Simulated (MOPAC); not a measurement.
**C2H5NOSe (SMILES NC1(O)C[Se]1) at 5 levels**

Wanted: a comparison of 5 runs (AM1, MNDO, PM6, PM6-ORG, PM7) of C2H5NOSe. 

The calculation is run with MOPAC 23.2.5.

## 1. The molecule

C2H5NOSe: 10 atoms, total charge 0, spin state singlet. As SMILES, `NC1(O)C[Se]1`. The shape comes from a force field and isn't a relaxed structure. This is one conformer, not always the lowest.

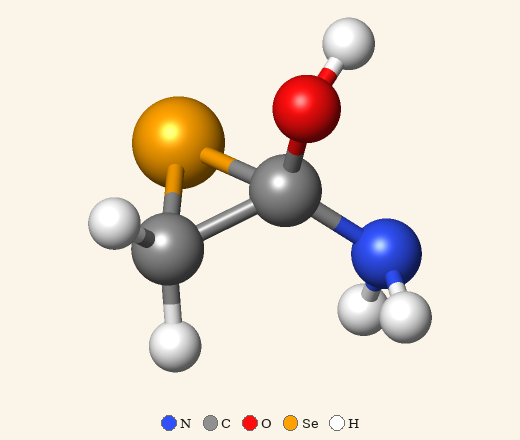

The structure, seen from a chosen angle (nitrogen blue, carbon grey, oxygen red, selenium orange, hydrogen white).

## 2. Energy and gradient at AM1 (run 1)

calc.mop reads:

```
AM1 DISP GRADIENTS BONDS 1SCF AUX(PRECISION=6) THREADS=1
gradient of C2H5NOSe

N -1.231500 1 -0.661500 1 -0.095800 1
C 0.134600 1 -0.320800 1 0.083500 1
O 0.714700 1 -0.937200 1 1.165000 1
C 0.637600 1 1.076700 1 -0.175500 1
Se 1.230700 1 -0.213000 1 -1.565400 1
H -1.811300 1 -0.118100 1 0.651200 1
H -1.578200 1 -0.211100 1 -1.012300 1
H 0.847900 1 -1.880600 1 0.928500 1
H 1.364300 1 1.462300 1 0.544300 1
H -0.225600 1 1.752000 1 -0.520500 1
```

Run with:

```bash
$ mopac calc.mop
```

calc.out:

```text
MOPAC v23.2.5
AM1 CALCULATION RESULTS
[...]
           Empirical Formula: C2 H5 N O Se  =    10 atoms
      MOLECULAR POINT GROUP   :   C1
[...]
     SCF FIELD WAS ACHIEVED
[...]
                              SUM =         -0.37993 KCAL/MOL = FINAL HEAT OF FORMATION
          TOTAL ENERGY            =       -996.61841 EV
          ELECTRONIC ENERGY       =      -3249.29380 EV
          CORE-CORE REPULSION     =       2252.67539 EV
          COSMO AREA              =        120.97 SQUARE ANGSTROMS
          COSMO VOLUME            =        111.64 CUBIC ANGSTROMS
          GRADIENT NORM           =        139.43775          =       44.09409 PER ATOM
          IONIZATION POTENTIAL    =          7.983757 EV
          HOMO LUMO ENERGIES (EV) =         -7.984 -0.726
          NO. OF FILLED LEVELS    =         15
          MOLECULAR WEIGHT        =        138.0276         POINT GROUP:  C1
[...]
 DIPOLE           X         Y         Z       TOTAL
 POINT-CHG.    -0.941     0.514     0.160     1.084
 HYBRID        -0.350     0.798     0.188     0.891
 SUM           -1.291     1.311     0.348     1.873
[...]
 * JOB ENDED NORMALLY *
[...]
```

Run time: 0.04 s. Hardware: 1 thread of Arm Neoverse N1, shared host.

## 3. Energy and forces at MNDO (run 2)

c2h5nose.mop reads:

```
MNDO 1SCF BONDS DISP GRADIENTS AUX(PRECISION=6) THREADS=1
C2H5NOSe

N -1.231500 1 -0.661500 1 -0.095800 1
C 0.134600 1 -0.320800 1 0.083500 1
O 0.714700 1 -0.937200 1 1.165000 1
C 0.637600 1 1.076700 1 -0.175500 1
Se 1.230700 1 -0.213000 1 -1.565400 1
H -1.811300 1 -0.118100 1 0.651200 1
H -1.578200 1 -0.211100 1 -1.012300 1
H 0.847900 1 -1.880600 1 0.928500 1
H 1.364300 1 1.462300 1 0.544300 1
H -0.225600 1 1.752000 1 -0.520500 1
```

Run with:

```bash
$ mopac c2h5nose.mop
```

c2h5nose.out:

```text
MOPAC v23.2.5
MNDO CALCULATION RESULTS
[...]
           Empirical Formula: C2 H5 N O Se  =    10 atoms
      MOLECULAR POINT GROUP   :   C1
[...]
     SCF FIELD WAS ACHIEVED
[...]
                              SUM =        -22.34824 KCAL/MOL = FINAL HEAT OF FORMATION
          TOTAL ENERGY            =      -1022.95547 EV
          ELECTRONIC ENERGY       =      -3325.32319 EV
          CORE-CORE REPULSION     =       2302.36773 EV
          COSMO AREA              =        120.97 SQUARE ANGSTROMS
          COSMO VOLUME            =        111.64 CUBIC ANGSTROMS
          GRADIENT NORM           =        159.11984          =       50.31811 PER ATOM
          IONIZATION POTENTIAL    =          9.079210 EV
          HOMO LUMO ENERGIES (EV) =         -9.079 -0.781
          NO. OF FILLED LEVELS    =         15
          MOLECULAR WEIGHT        =        138.0276         POINT GROUP:  C1
[...]
 DIPOLE           X         Y         Z       TOTAL
 POINT-CHG.    -1.036     0.743     0.852     1.533
 HYBRID        -0.198     0.568    -0.275     0.661
 SUM           -1.234     1.311     0.577     1.891
[...]
 * JOB ENDED NORMALLY *
[...]
```

Run time: 0.04 s. Hardware: 1 thread of Arm Neoverse N1, shared host.

Runs 3 to 4 aren't shown in full; the table further down has their settings and results.

## 4. Energy and forces at PM7 (run 5)

job.mop reads:

```
PM7 1SCF DISP GRADIENTS BONDS AUX(PRECISION=9) THREADS=1
C2H5NOSe, PM7

N -1.231500 1 -0.661500 1 -0.095800 1
C 0.134600 1 -0.320800 1 0.083500 1
O 0.714700 1 -0.937200 1 1.165000 1
C 0.637600 1 1.076700 1 -0.175500 1
Se 1.230700 1 -0.213000 1 -1.565400 1
H -1.811300 1 -0.118100 1 0.651200 1
H -1.578200 1 -0.211100 1 -1.012300 1
H 0.847900 1 -1.880600 1 0.928500 1
H 1.364300 1 1.462300 1 0.544300 1
H -0.225600 1 1.752000 1 -0.520500 1
```

Run with:

```bash
$ mopac job.mop
```

job.out:

```text
MOPAC v23.2.5
PM7 CALCULATION RESULTS
[...]
           Empirical Formula: C2 H5 N O Se  =    10 atoms
      MOLECULAR POINT GROUP   :   C1
[...]
     SCF FIELD WAS ACHIEVED
[...]
                              SUM =        -12.43355 KCAL/MOL = FINAL HEAT OF FORMATION
          TOTAL ENERGY            =       -952.61776 EV
          ELECTRONIC ENERGY       =      -3154.72400 EV
          CORE-CORE REPULSION     =       2202.10623 EV
          COSMO AREA              =        120.97 SQUARE ANGSTROMS
          COSMO VOLUME            =        111.64 CUBIC ANGSTROMS
          GRADIENT NORM           =        110.00800          =       34.78758 PER ATOM
          IONIZATION POTENTIAL    =          8.365357 EV
          HOMO LUMO ENERGIES (EV) =         -8.365 -0.728
          NO. OF FILLED LEVELS    =         15
          MOLECULAR WEIGHT        =        138.0276         POINT GROUP:  C1
[...]
 DIPOLE           X         Y         Z       TOTAL
 POINT-CHG.    -0.837     0.521    -1.055     1.444
 HYBRID        -0.346     0.730     0.565     0.985
 SUM           -1.183     1.250    -0.490     1.789
[...]
 * JOB ENDED NORMALLY *
[...]
```

It took 0.04 s on 1 thread of Arm Neoverse N1, shared host.

## 5. All runs side by side

```tsv
run	level	heat of formation (kcal/mol)	dipole moment (D)	HOMO energy (eV)	LUMO energy (eV)	wall time
1	AM1	-0.38	1.87	-7.98	-0.73	0.04 s
2	MNDO	-22.35	1.89	-9.08	-0.78	0.04 s
3	PM6	-9.10	2.05	-8.83	-0.65	0.04 s
4	PM6-ORG	3.34	1.75	-8.37	-0.78	0.04 s
5	PM7	-12.43	1.79	-8.37	-0.73	0.04 s
```

## 6. Results

```
                                        quantity           value
                             run 5: total energy    -35.00806 Eh
                            run 5: dipole moment          1.79 D
                              run 5: HOMO energy        -8.37 eV
                              run 5: LUMO energy        -0.73 eV
                            run 5: HOMO–LUMO gap         7.64 eV
                        run 5: dispersion energy    -0.87 kJ/mol
run 5: heat of formation at this unrelaxed shape  -12.4 kcal/mol
                 run 5: largest force on an atom      2.963 eV/Å
```

The dipole moment runs from 1.75 D (PM6-ORG) to 2.05 D (PM6). The HOMO–LUMO gap runs from 7.26 eV (AM1) to 8.30 eV (MNDO). All runs together took 0.2 s, the longest 0.04 s.
